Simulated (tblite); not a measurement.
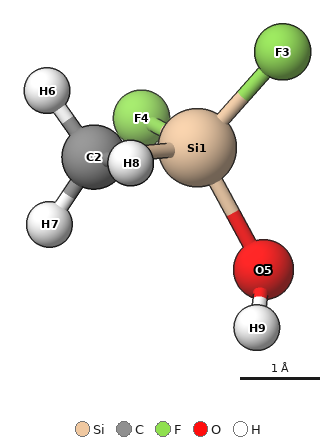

Figure 1. The input geometry (ball-and-stick view, seen at a tilt; atoms are numbered from 1 in the order of the input). Bond lengths as drawn: C–H 1.03 to 1.05 Å, C–Si 1.85 Å, F–Si 1.69 Å, H–O 0.96 Å and O–Si 1.77 Å.

# Run report: CH₄F₂OSi, geometry relaxation

- system: CH₄F₂OSi, SMILES C[Si](O)(F)F
- method: GFN2-xTB geometry optimisation, gas phase (tblite 0.8.0)

## Input file
```
{"job": {"kind": "relax", "xc": "GFN2-xTB", "basis": "xTB"}, "charge": 0, "multiplicity": 1}
Si    -1.172821     0.769598    -0.439613
C     -2.383558    -0.265181     0.504566
F      0.216069     0.993696     0.500269
F     -1.869820     2.270403    -0.779435
O     -0.759023    -0.045631    -1.959395
H     -2.749903     0.277367     1.311680
H     -3.161574    -0.534312    -0.140845
H     -1.886027    -1.110351     0.834290
H     -0.985556    -0.946460    -2.195856
```

The first line tells a small driver script what to run in tblite; the rest is the geometry in Å.

Launched with:
```bash
OMP_NUM_THREADS=1 python <driver script> task.json out
```

## The program's output
```
step      E/eV     max force
  0    -532.68362    3.050
  1    -533.11383    1.744
  2    -533.34522    1.456
  3    -533.39122    0.849
  4    -533.45443    0.805
  5    -533.48071    0.425
  6    -533.49676    0.387
  7    -533.51166    0.293
  8    -533.52024    0.210
  9    -533.52518    0.188
 10    -533.52835    0.158
 11    -533.53062    0.147
 12    -533.53169    0.095
 13    -533.53216    0.089
 14    -533.53268    0.082
 15    -533.53351    0.132
 16    -533.53440    0.146
 17    -533.53501    0.094
 18    -533.53534    0.055
 19    -533.53565    0.069
 20    -533.53617    0.105
 21    -533.53675    0.106
 22    -533.53720    0.074
 23    -533.53753    0.078
 24    -533.53794    0.076
 25    -533.53866    0.132
 26    -533.53970    0.189
 27    -533.54065    0.162
 28    -533.54120    0.077
 29    -533.54148    0.051
 30    -533.54181    0.083
 31    -533.54244    0.124
 32    -533.54408    0.143
 33    -533.54822    0.351
 34    -533.53452    1.173
 35    -533.55133    0.150
 36    -533.55217    0.100
 37    -533.55341    0.095
 38    -533.55496    0.529
 39    -533.55736    0.075
 40    -533.55807    0.066
 41    -533.55879    0.194
 42    -533.55932    0.129
 43    -533.56076    0.056
 44    -533.56125    0.038
 45    -533.56158    0.071
 46    -533.56171    0.089
 47    -533.56197    0.122
 48    -533.56227    0.137
 49    -533.56267    0.133
 50    -533.56300    0.088
 51    -533.56324    0.085
 52    -533.56345    0.051
 53    -533.56375    0.092
 54    -533.56418    0.073
 55    -533.56481    0.320
 56    -533.56393    0.273
 57    -533.56571    0.045
 58    -533.56588    0.103
 59    -533.56609    0.164
 60    -533.56645    0.140
 61    -533.56731    0.133
 62    -533.56871    0.368
 63    -533.57273    0.448
 64    -533.53011    2.303
 65    -533.57980    0.356
 66    -533.58149    0.109
 67    -533.58414    0.325
 68    -533.58822    0.385
 69    -533.59192    0.205
 70    -533.56934    1.561
 71    -533.59486    0.135
 72    -533.59690    0.099
 73    -533.56849    1.695
 74    -533.59951    0.101
 75    -533.60147    0.101
 76    -533.57419    1.689
 77    -533.60426    0.098
 78    -533.60617    0.099
 79    -533.59335    1.323
 80    -533.60944    0.118
 81    -533.61116    0.157
 82    -533.61241    0.619
 83    -533.61487    0.208
 84    -533.61590    0.167
 85    -533.61808    0.094
 86    -533.61837    0.053
 87    -533.61855    0.047
 88    -533.61876    0.046
 89    -533.61900    0.030
 90    -533.61916    0.024
 91    -533.61924    0.024
 92    -533.61927    0.018
 93    -533.61929    0.022
 94    -533.61930    0.012
 95    -533.61931    0.008
```

## Trajectory as extended XYZ (Å, eV, eV/Å), 25 frames, from step=0 to step=95
```
9
Properties=species:S:1:pos:R:3:forces:R:3 step=0 energy=-532.68362
Si   -1.1728    0.7696   -0.4396    1.5560   0.3680  -2.2810
C    -2.3836   -0.2652    0.5046    0.7570   1.0150  -0.9570
F     0.2161    0.9937    0.5003   -1.7700  -0.0850  -1.4790
F    -1.8698    2.2704   -0.7794    1.2590  -1.9530   0.3440
O    -0.7590   -0.0456   -1.9594   -0.4230   1.7930   2.4300
H    -2.7499    0.2774    1.3117   -0.7580   0.7030   1.3920
H    -3.1616   -0.5343   -0.1408   -1.2500  -0.4720  -0.6800
H    -1.8860   -1.1104    0.8343    0.6880  -1.7020   0.7940
H    -0.9856   -0.9465   -2.1959   -0.0570   0.3320   0.4360
9
Properties=species:S:1:pos:R:3:forces:R:3 step=4 energy=-533.45443
Si   -1.1535    0.7426   -0.4961   -0.0040  -0.1790  -0.3310
C    -2.3677   -0.2525    0.4881   -0.1910  -0.2820   0.2080
F     0.1385    1.0034    0.4038    0.1070   0.1460  -0.2460
F    -1.7831    2.1817   -0.7793    0.3100  -0.0230  -0.1670
O    -0.7631    0.0144   -1.8877    0.2210   0.7410   0.2230
H    -2.7659    0.2874    1.3366   -0.0360   0.0210   0.0640
H    -3.1948   -0.5475   -0.1431   -0.2260  -0.1240   0.0470
H    -1.8837   -1.1487    0.8580   -0.1080  -0.1480   0.1270
H    -0.9789   -0.8716   -2.1447   -0.0730  -0.1520   0.0740
9
Properties=species:S:1:pos:R:3:forces:R:3 step=8 energy=-533.52024
Si   -1.1711    0.7151   -0.4985    0.0610   0.1690   0.1100
C    -2.3934   -0.2868    0.5051    0.0530   0.0570  -0.0790
F     0.1469    1.0311    0.3432    0.0890   0.0030   0.0150
F    -1.7183    2.1758   -0.8137   -0.0240   0.1070  -0.0730
O    -0.7277    0.0699   -1.9000   -0.0490  -0.1820  -0.0750
H    -2.7724    0.2861    1.3462   -0.0120  -0.1040  -0.0220
H    -3.2339   -0.5723   -0.1225   -0.0490  -0.1000   0.1710
H    -1.9089   -1.1816    0.8867   -0.1790  -0.0350   0.0600
H    -0.9735   -0.8281   -2.1109    0.1100   0.0840  -0.1090
9
Properties=species:S:1:pos:R:3:forces:R:3 step=12 energy=-533.53169
Si   -1.1653    0.7280   -0.4960   -0.0350  -0.0500  -0.0100
C    -2.3930   -0.2882    0.5021   -0.0190  -0.0030   0.0390
F     0.1628    1.0370    0.3363   -0.0230   0.0010  -0.0170
F    -1.7098    2.1892   -0.8295    0.0260  -0.0300   0.0000
O    -0.7277    0.0726   -1.8998   -0.0230   0.0450   0.0560
H    -2.7758    0.2741    1.3471   -0.0010   0.0240   0.0220
H    -3.2479   -0.5897   -0.0978    0.0090   0.0170  -0.0030
H    -1.9363   -1.1914    0.8990    0.0110   0.0150  -0.0100
H    -0.9593   -0.8225   -2.1257    0.0530  -0.0200  -0.0760
9
Properties=species:S:1:pos:R:3:forces:R:3 step=16 energy=-533.53440
Si   -1.1735    0.7204   -0.4914    0.0230   0.0290   0.0190
C    -2.3987   -0.2881    0.5113   -0.0140   0.0050   0.0030
F     0.1595    1.0384    0.3287    0.0030  -0.0200   0.0330
F    -1.6999    2.1845   -0.8347   -0.0350   0.0170   0.0020
O    -0.7338    0.0762   -1.8940    0.0130  -0.0740  -0.1250
H    -2.7776    0.2774    1.3550   -0.0150   0.0090   0.0390
H    -3.2510   -0.5896   -0.0903   -0.0410   0.0150  -0.0020
H    -1.9409   -1.1915    0.9019    0.0220  -0.0220   0.0410
H    -0.9363   -0.8185   -2.1507    0.0450   0.0400  -0.0090
9
Properties=species:S:1:pos:R:3:forces:R:3 step=20 energy=-533.53617
Si   -1.1739    0.7175   -0.4936   -0.0140  -0.0430  -0.0530
C    -2.4026   -0.2864    0.5180    0.0180   0.0020  -0.0050
F     0.1575    1.0332    0.3323   -0.0250  -0.0310  -0.0070
F    -1.7020    2.1828   -0.8366   -0.0030  -0.0400   0.0090
O    -0.7371    0.0770   -1.9040   -0.0020   0.0970   0.0400
H    -2.7803    0.2791    1.3650    0.0270  -0.0050  -0.0310
H    -3.2587   -0.5853   -0.0824    0.0110   0.0120   0.0320
H    -1.9429   -1.1909    0.9105   -0.0250   0.0330  -0.0030
H    -0.9121   -0.8178   -2.1734    0.0130  -0.0250   0.0180
9
Properties=species:S:1:pos:R:3:forces:R:3 step=24 energy=-533.53794
Si   -1.1787    0.7057   -0.5017   -0.0040   0.0410   0.0430
C    -2.4043   -0.2846    0.5228   -0.0150  -0.0080  -0.0050
F     0.1478    1.0186    0.3325    0.0200  -0.0320   0.0080
F    -1.7054    2.1712   -0.8372   -0.0330   0.0300  -0.0070
O    -0.7389    0.0913   -1.9193   -0.0230  -0.0450  -0.0340
H    -2.7759    0.2828    1.3698    0.0380   0.0650  -0.0060
H    -3.2675   -0.5779   -0.0670   -0.0190  -0.0340  -0.0110
H    -1.9491   -1.1862    0.9217    0.0020  -0.0420  -0.0110
H    -0.8802   -0.8118   -2.1858    0.0340   0.0270   0.0230
9
Properties=species:S:1:pos:R:3:forces:R:3 step=28 energy=-533.54120
Si   -1.1899    0.6950   -0.5111    0.0000   0.0140   0.0130
C    -2.4100   -0.2844    0.5291   -0.0060  -0.0050  -0.0100
F     0.1371    0.9754    0.3366    0.0130   0.0130  -0.0140
F    -1.7260    2.1586   -0.8391    0.0130   0.0280   0.0230
O    -0.7561    0.1159   -1.9448   -0.0430  -0.0530  -0.0350
H    -2.7482    0.3145    1.3698   -0.0150  -0.0270  -0.0020
H    -3.2877   -0.5777   -0.0391   -0.0170   0.0150  -0.0020
H    -1.9641   -1.1886    0.9341    0.0150   0.0060   0.0010
H    -0.8073   -0.7996   -2.1999    0.0390   0.0090   0.0260
9
Properties=species:S:1:pos:R:3:forces:R:3 step=32 energy=-533.54408
Si   -1.2024    0.6843   -0.5210   -0.0280  -0.0520  -0.0710
C    -2.4206   -0.2832    0.5374    0.0080   0.0150   0.0220
F     0.1301    0.9416    0.3298   -0.0040   0.0020  -0.0590
F    -1.7317    2.1548   -0.8318    0.0480  -0.0320   0.0160
O    -0.8014    0.1250   -1.9755   -0.0600  -0.0230   0.0420
H    -2.7348    0.3296    1.3785   -0.0130  -0.0260   0.0000
H    -3.3177   -0.5679   -0.0063    0.0600   0.0010  -0.0100
H    -1.9752   -1.1859    0.9501   -0.0250   0.0300  -0.0540
H    -0.6987   -0.7892   -2.2255    0.0140   0.0850   0.1140
9
Properties=species:S:1:pos:R:3:forces:R:3 step=36 energy=-533.55217
Si   -1.2177    0.6810   -0.5282   -0.0080  -0.0060  -0.0090
C    -2.4287   -0.2857    0.5341    0.0010   0.0580   0.0540
F     0.1336    0.9254    0.2978    0.0180  -0.0420  -0.0340
F    -1.7171    2.1646   -0.8103   -0.0150   0.0130  -0.0310
O    -0.8704    0.1174   -1.9916   -0.0220   0.0270  -0.0280
H    -2.7271    0.3326    1.3751   -0.0440  -0.0230   0.0750
H    -3.3366   -0.5637    0.0049    0.0950  -0.0190  -0.0240
H    -1.9767   -1.1860    0.9431   -0.0540  -0.0020  -0.0460
H    -0.6115   -0.7765   -2.1892    0.0280  -0.0060   0.0440
9
Properties=species:S:1:pos:R:3:forces:R:3 step=40 energy=-533.55807
Si   -1.2260    0.6846   -0.5322    0.0010   0.0390   0.0320
C    -2.4317   -0.2767    0.5414    0.0030  -0.0160  -0.0100
F     0.1428    0.9160    0.2690    0.0330  -0.0540  -0.0190
F    -1.7059    2.1761   -0.8041   -0.0390   0.0070  -0.0460
O    -0.9115    0.1061   -1.9985   -0.0090  -0.0090   0.0140
H    -2.7395    0.3238    1.3921   -0.0160  -0.0290   0.0130
H    -3.3269   -0.5651   -0.0007   -0.0190   0.0460  -0.0270
H    -1.9844   -1.1877    0.9280    0.0280  -0.0050   0.0390
H    -0.5690   -0.7679   -2.1594    0.0180   0.0210   0.0040
9
Properties=species:S:1:pos:R:3:forces:R:3 step=44 energy=-533.56125
Si   -1.2317    0.6929   -0.5298   -0.0010  -0.0380   0.0030
C    -2.4334   -0.2740    0.5459   -0.0060   0.0050   0.0070
F     0.1568    0.8930    0.2462    0.0100   0.0010  -0.0010
F    -1.7107    2.1834   -0.8125   -0.0020  -0.0280  -0.0060
O    -0.9378    0.0970   -1.9948   -0.0160   0.0110   0.0190
H    -2.7501    0.3109    1.4050    0.0040  -0.0030  -0.0240
H    -3.3254   -0.5528   -0.0087    0.0060   0.0080   0.0210
H    -1.9835   -1.1876    0.9278   -0.0080   0.0230  -0.0190
H    -0.5362   -0.7538   -2.1435    0.0130   0.0230   0.0000
9
Properties=species:S:1:pos:R:3:forces:R:3 step=48 energy=-533.56227
Si   -1.2365    0.6829   -0.5307    0.0230   0.0340   0.0120
C    -2.4380   -0.2724    0.5511   -0.0050   0.0030  -0.0040
F     0.1577    0.8753    0.2379    0.0060   0.0040   0.0100
F    -1.7149    2.1720   -0.8179   -0.0140   0.0200   0.0150
O    -0.9471    0.0984   -1.9986    0.0360  -0.1220  -0.0510
H    -2.7468    0.3166    1.4085    0.0000   0.0230   0.0220
H    -3.3346   -0.5466    0.0043   -0.0200  -0.0110  -0.0100
H    -1.9895   -1.1852    0.9315   -0.0010  -0.0290   0.0090
H    -0.5026   -0.7319   -2.1505   -0.0240   0.0780  -0.0020
9
Properties=species:S:1:pos:R:3:forces:R:3 step=52 energy=-533.56345
Si   -1.2372    0.6772   -0.5313   -0.0360  -0.0190  -0.0250
C    -2.4449   -0.2675    0.5570    0.0110  -0.0120   0.0030
F     0.1664    0.8604    0.2244   -0.0300   0.0030  -0.0180
F    -1.7178    2.1671   -0.8151    0.0120   0.0090   0.0150
O    -0.9717    0.0781   -2.0001   -0.0200   0.0360   0.0310
H    -2.7479    0.3225    1.4177    0.0300  -0.0130  -0.0180
H    -3.3472   -0.5395    0.0158    0.0270   0.0190  -0.0070
H    -1.9971   -1.1853    0.9300   -0.0280   0.0060   0.0240
H    -0.4547   -0.7038   -2.1627    0.0340  -0.0290  -0.0050
9
Properties=species:S:1:pos:R:3:forces:R:3 step=56 energy=-533.56393
Si   -1.2549    0.6563   -0.5439    0.0490   0.0630   0.0380
C    -2.4528   -0.2689    0.5648   -0.0140   0.0100   0.0030
F     0.1570    0.8359    0.1948    0.0510  -0.0050   0.0310
F    -1.7163    2.1582   -0.8006   -0.0260  -0.0060  -0.0180
O    -0.9928    0.0504   -2.0075   -0.1960   0.1610  -0.0200
H    -2.7257    0.3382    1.4215   -0.0310   0.0240   0.0370
H    -3.3655   -0.5230    0.0367   -0.0430  -0.0120  -0.0090
H    -2.0247   -1.1899    0.9472    0.0260  -0.0390  -0.0090
H    -0.3766   -0.6482   -2.1774    0.1840  -0.1950  -0.0530
9
Properties=species:S:1:pos:R:3:forces:R:3 step=60 energy=-533.56645
Si   -1.2562    0.6496   -0.5450    0.0060  -0.0200  -0.0040
C    -2.4598   -0.2640    0.5723    0.0040  -0.0010   0.0020
F     0.1670    0.8178    0.1776    0.0000   0.0040  -0.0020
F    -1.7215    2.1523   -0.7983    0.0100  -0.0160  -0.0120
O    -1.0161    0.0226   -2.0070    0.0690  -0.0820   0.0070
H    -2.7253    0.3442    1.4326   -0.0040  -0.0070  -0.0110
H    -3.3783   -0.5110    0.0478    0.0040   0.0080   0.0050
H    -2.0369   -1.1917    0.9490    0.0010   0.0120  -0.0150
H    -0.3251   -0.6107   -2.1934   -0.0900   0.1030   0.0290
9
Properties=species:S:1:pos:R:3:forces:R:3 step=64 energy=-533.53011
Si   -1.2400    0.6110   -0.5245   -0.0260  -0.0100  -0.0760
C    -2.4755   -0.2538    0.5926    0.0090  -0.0330  -0.0220
F     0.2204    0.8172    0.1126   -0.1000  -0.0190   0.0250
F    -1.7139    2.1104   -0.8010    0.0560   0.0440  -0.0240
O    -1.0571   -0.1280   -1.9418   -2.0020   0.7480   0.8580
H    -2.7354    0.3488    1.4572    0.0930   0.0000   0.0370
H    -3.4009   -0.4494    0.0589    0.0150  -0.0290  -0.0520
H    -2.0895   -1.2077    0.9405   -0.0370   0.0200   0.0570
H    -0.2603   -0.4394   -2.2588    1.9920  -0.7210  -0.8040
9
Properties=species:S:1:pos:R:3:forces:R:3 step=68 energy=-533.58822
Si   -1.2441    0.5787   -0.5245   -0.0300   0.0190   0.0320
C    -2.4852   -0.2560    0.6047   -0.0180   0.0130  -0.0040
F     0.2199    0.8160    0.0841    0.0280  -0.0120   0.1010
F    -1.7030    2.0875   -0.7967    0.0370   0.0110  -0.0760
O    -1.0631   -0.2296   -1.8977    0.2950  -0.1130  -0.2200
H    -2.7013    0.3685    1.4659    0.0060  -0.0110   0.0380
H    -3.4184   -0.4132    0.0728   -0.0290  -0.0230   0.0040
H    -2.1458   -1.2221    0.9636    0.0380   0.0170  -0.0050
H    -0.2113   -0.3208   -2.3364   -0.3270   0.0990   0.1310
9
Properties=species:S:1:pos:R:3:forces:R:3 step=72 energy=-533.59690
Si   -1.2315    0.5705   -0.5169   -0.0210   0.0020   0.0200
C    -2.4859   -0.2522    0.6071    0.0010  -0.0050   0.0070
F     0.2241    0.8253    0.1087   -0.0380  -0.0160   0.0490
F    -1.6999    2.0719   -0.8181    0.0660   0.0130  -0.0730
O    -1.0477   -0.2648   -1.8736   -0.0660  -0.0630   0.0070
H    -2.6950    0.3695    1.4729   -0.0090   0.0010  -0.0030
H    -3.4189   -0.4030    0.0718   -0.0070   0.0000   0.0270
H    -2.1554   -1.2207    0.9667    0.0440  -0.0100  -0.0140
H    -0.2419   -0.2873   -2.3830    0.0290   0.0780  -0.0210
9
Properties=species:S:1:pos:R:3:forces:R:3 step=76 energy=-533.57419
Si   -1.2076    0.5341   -0.4982   -0.0200   0.0920  -0.0180
C    -2.4883   -0.2457    0.6183    0.0040  -0.0280   0.0700
F     0.2222    0.8369    0.1670   -0.0920  -0.0390  -0.0240
F    -1.6662    2.0196   -0.8971    0.0880  -0.0130  -0.0440
O    -1.0141   -0.3721   -1.8074    1.2100   0.4070  -1.1070
H    -2.6719    0.3753    1.4901   -0.0410   0.0190  -0.0160
H    -3.4227   -0.3639    0.0782   -0.0270   0.0010   0.0540
H    -2.1849   -1.2234    0.9728    0.0310  -0.0660  -0.0090
H    -0.3187   -0.1518   -2.4880   -1.1520  -0.3720   1.0930
9
Properties=species:S:1:pos:R:3:forces:R:3 step=80 energy=-533.60944
Si   -1.2205    0.5506   -0.5079   -0.0130   0.0340  -0.0080
C    -2.4870   -0.2493    0.6141    0.0030  -0.0170   0.0190
F     0.2175    0.8286    0.1473   -0.0370  -0.0250   0.0170
F    -1.6740    2.0436   -0.8706    0.0510   0.0440  -0.0490
O    -1.0286   -0.3196   -1.8409    0.0970  -0.0360  -0.0570
H    -2.6822    0.3725    1.4828   -0.0180   0.0100  -0.0040
H    -3.4219   -0.3829    0.0785   -0.0230  -0.0090   0.0370
H    -2.1678   -1.2225    0.9695    0.0280  -0.0310  -0.0090
H    -0.2878   -0.2119   -2.4371   -0.0880   0.0300   0.0530
9
Properties=species:S:1:pos:R:3:forces:R:3 step=84 energy=-533.61590
Si   -1.2170    0.5424   -0.5054   -0.0090   0.0340  -0.0150
C    -2.4869   -0.2492    0.6189    0.0020   0.0020   0.0020
F     0.2019    0.8285    0.1861   -0.0240  -0.0260  -0.0090
F    -1.6431    2.0316   -0.9188    0.0280   0.0230  -0.0120
O    -1.0118   -0.3485   -1.8232    0.1460   0.0030  -0.0800
H    -2.6728    0.3741    1.4889   -0.0160  -0.0050  -0.0050
H    -3.4256   -0.3762    0.0886   -0.0220  -0.0170   0.0410
H    -2.1687   -1.2250    0.9708    0.0120  -0.0020  -0.0150
H    -0.3282   -0.1686   -2.4703   -0.1180  -0.0120   0.0930
9
Properties=species:S:1:pos:R:3:forces:R:3 step=88 energy=-533.61876
Si   -1.2175    0.5427   -0.5067   -0.0120  -0.0110  -0.0040
C    -2.4873   -0.2479    0.6205   -0.0130   0.0090  -0.0030
F     0.1804    0.8254    0.2260    0.0090  -0.0120  -0.0180
F    -1.6036    2.0290   -0.9676   -0.0110   0.0160   0.0180
O    -0.9920   -0.3683   -1.8076    0.0110  -0.0220   0.0390
H    -2.6674    0.3719    1.4940    0.0000   0.0000   0.0050
H    -3.4336   -0.3797    0.1057   -0.0130  -0.0080   0.0040
H    -2.1608   -1.2240    0.9664    0.0110   0.0190  -0.0160
H    -0.3704   -0.1400   -2.4950    0.0170   0.0080  -0.0260
9
Properties=species:S:1:pos:R:3:forces:R:3 step=92 energy=-533.61927
Si   -1.2194    0.5452   -0.5072   -0.0010  -0.0010  -0.0010
C    -2.4901   -0.2454    0.6184   -0.0030  -0.0030   0.0060
F     0.1845    0.8224    0.2165    0.0000  -0.0010   0.0010
F    -1.6080    2.0339   -0.9584   -0.0020   0.0010   0.0020
O    -0.9887   -0.3703   -1.8036    0.0110  -0.0050  -0.0130
H    -2.6697    0.3708    1.4945   -0.0040   0.0090   0.0010
H    -3.4373   -0.3822    0.1064   -0.0010   0.0070  -0.0010
H    -2.1577   -1.2199    0.9613    0.0070  -0.0080  -0.0010
H    -0.3658   -0.1454   -2.4922   -0.0070   0.0020   0.0070
9
Properties=species:S:1:pos:R:3:forces:R:3 step=95 energy=-533.61931
Si   -1.2201    0.5432   -0.5082    0.0010  -0.0010  -0.0010
C    -2.4906   -0.2455    0.6192    0.0010   0.0010  -0.0010
F     0.1829    0.8199    0.2175    0.0000   0.0000  -0.0010
F    -1.6083    2.0323   -0.9592   -0.0010  -0.0020   0.0020
O    -0.9868   -0.3711   -1.8054    0.0070   0.0000  -0.0040
H    -2.6680    0.3732    1.4942   -0.0020  -0.0030   0.0000
H    -3.4388   -0.3808    0.1086    0.0010   0.0010   0.0010
H    -2.1580   -1.2203    0.9619   -0.0020   0.0020   0.0010
H    -0.3644   -0.1419   -2.4930   -0.0060   0.0000   0.0040
```

## Summary

- outcome: converged
- total energy: −533.6193 eV
- hardware: 1 CPU thread, shared host
- wall time: 0.95 s
- peak memory: 0.18 GiB

Hardware: one thread of Arm Neoverse V1. The machine was shared with other jobs.
